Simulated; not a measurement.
**Simulated STM of Ag(221)**

What would an STM show on Ag(221) at several biases?

Main program and level: unnamed code; plane-wave DFT, PBEsol, built-in PAW, in the first sound run; inputs show where later runs differ.

## Step 1: The starting structure

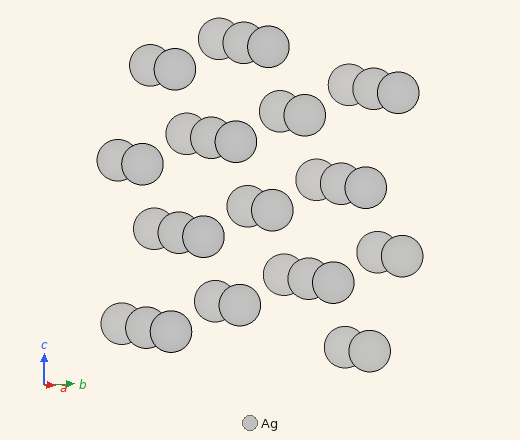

The cell as given, from the side, with the c axis up (silver light grey). 2×1×1 cells are drawn. Some periodic images of atoms are drawn too.

The cell holds 14 atoms: 14 Ag. Cell: a = 2.892 Å, b = 8.676 Å, c = 25.862 Å, α = 90.0°, β = 90.0°, γ = 90.0°. Vacuum lies along c.

## Step 2: Relaxation

The structure is relaxed first, because levels and dipoles at a surface follow the positions of the outer atoms.

File input.yaml:

```yaml
crystal:
  lattice:
    - [2.89206674, 0.0, 0.0]
    - [0.0, 8.67620021, 0.0]
    - [0.0, 0.0, 25.8616666667]
  atoms:
    - { symbol: Ag, position: [0.5, 0.83333333, 0.3286717793] }
    - { symbol: Ag, position: [0.0, 0.11111111, 0.3550299671] }
    - { symbol: Ag, position: [0.5, 0.38888889, 0.3813881549] }
    - { symbol: Ag, position: [0.0, 0.66666667, 0.4077463427] }
    - { symbol: Ag, position: [0.5, 0.94444444, 0.4341045305] }
    - { symbol: Ag, position: [0.0, 0.22222222, 0.4604627183] }
    - { symbol: Ag, position: [0.5, 0.5, 0.4868209061] }
    - { symbol: Ag, position: [0.0, 0.77777778, 0.5131790939] }
    - { symbol: Ag, position: [0.5, 0.05555556, 0.5395372817] }
    - { symbol: Ag, position: [0.0, 0.33333333, 0.5658954695] }
    - { symbol: Ag, position: [0.5, 0.61111111, 0.5922536573] }
    - { symbol: Ag, position: [0.0, 0.88888889, 0.6186118451] }
    - { symbol: Ag, position: [0.5, 0.16666667, 0.6449700329] }
    - { symbol: Ag, position: [0.0, 0.44444444, 0.6713282207] }
kpoints:
  mp_grid: { grid: [10, 4, 1] }
hamiltonian:
  xc: pbesol
scf:
  occupations: { method: fermi_dirac, width: 0.1 }
  convergence: { dr2_threshold: 1.0e-08 }
efield:
  axis: 3
  dipole_correction: true
  ramp_position: 0.97
  ramp_width: 0.06
relax:
  f_tol: 0.015
  max_steps: 90
  constraints: [{ sites: [0, 1, 2, 3] }]
output:
  write_potential: true
  write_density: true
  volumetric_format: npy
```

Launch:

```
dft run input.yaml --threads 8 --pin off --max-ram 12288MiB --backend cpu --events-out ev --progress --plain --runs-dir out
```

Then come: band densities for the images; another functional: hamiltonian.xc = "rpbe"; another functional: hamiltonian.xc = "lda"; the same run with other settings; A changed input. Settings of the main run: cutoff 420 eV, 20×8×1 k-mesh, Fermi-Dirac occupations, smearing width 0.05 eV, surface Ag(221), biases (-0.3, -1, -2, 0.3, 1, 2) V, heights (3, 5) Å.

What does the calculation give for the filled states, sample bias -1 V, setpoint the mean density at 5 Å?

The bright spots lie over Ag or, by bias and height, over a point to the side of Ag in the filled states and over Ag in the empty states, with corrugations from 0.62 to 1.4 Å. Between 3 and 5 Å the density falls as exp(−2κz) with κ from 0.95 to 1.20 Å⁻¹, so the current drops by a factor of 6.6 to 11 per ångström. On this stepped face the corrugation is mostly the profile of the step.

* work function: 4.39 eV
* filled states, sample bias -0.3 V, setpoint the mean density at 3 Å: corrugation 0.94 Å, highest over Ag
* filled states, sample bias -0.3 V, setpoint the mean density at 5 Å: corrugation 0.72 Å, highest 0.7 Å off the nearest upper atom (Ag)
* filled states, sample bias -1 V, setpoint the mean density at 3 Å: corrugation 0.92 Å, highest over Ag
* filled states, sample bias -1 V, setpoint the mean density at 5 Å: corrugation 0.62 Å, highest over Ag
* filled states, sample bias -2 V, setpoint the mean density at 3 Å: corrugation 1.0 Å, highest over Ag
* filled states, sample bias -2 V, setpoint the mean density at 5 Å: corrugation 0.69 Å, highest over Ag
* empty states, sample bias +0.3 V, setpoint the mean density at 3 Å: corrugation 1.1 Å, highest over Ag
* empty states, sample bias +0.3 V, setpoint the mean density at 5 Å: corrugation 0.85 Å, highest over Ag
* empty states, sample bias +1 V, setpoint the mean density at 3 Å: corrugation 1.3 Å, highest over Ag
* empty states, sample bias +1 V, setpoint the mean density at 5 Å: corrugation 0.93 Å, highest over Ag
* empty states, sample bias +2 V, setpoint the mean density at 3 Å: corrugation 1.4 Å, highest over Ag
* empty states, sample bias +2 V, setpoint the mean density at 5 Å: corrugation 1.0 Å, highest over Ag

The Tersoff-Hamann model takes an s-wave tip and leaves out forces between tip and sample. The in-plane cell was held at the value typed in, not relaxed. Spin-orbit coupling is left out, which matters for the bands of elements this heavy.

Measured cost of this study's runs, whether or not they are used above (Ag, 14 atoms, cutoff 420 eV), all on 8 threads of Arm Neoverse N1, shared host:

| run | level | k-mesh | wall time |
| --- | --- | --- | --- |
| relaxation of atoms | PBEsol | 10×4×1 | 3.7 min |
| SCF and DOS | PBEsol | 20×8×1 | 4.7 min |
| SCF | RPBE | 20×8×1 | 4.4 min |
| SCF | LDA | 20×8×1 | 4.5 min |
| SCF (altered settings) | PBEsol | 5×2×1 | 28 s |
| SCF (altered settings) | PBEsol | 7×3×1 | 55 s |

[Logs are printed without paths, hosts, clocks, repeated set-up lines and the standing remarks that a program may print on its own settings, such as how far it seeks lower states.]

[Hosts, paths, dates, database ids (printed as entryN), source tags and the programs' standing remarks are cut or masked in the printed files.]
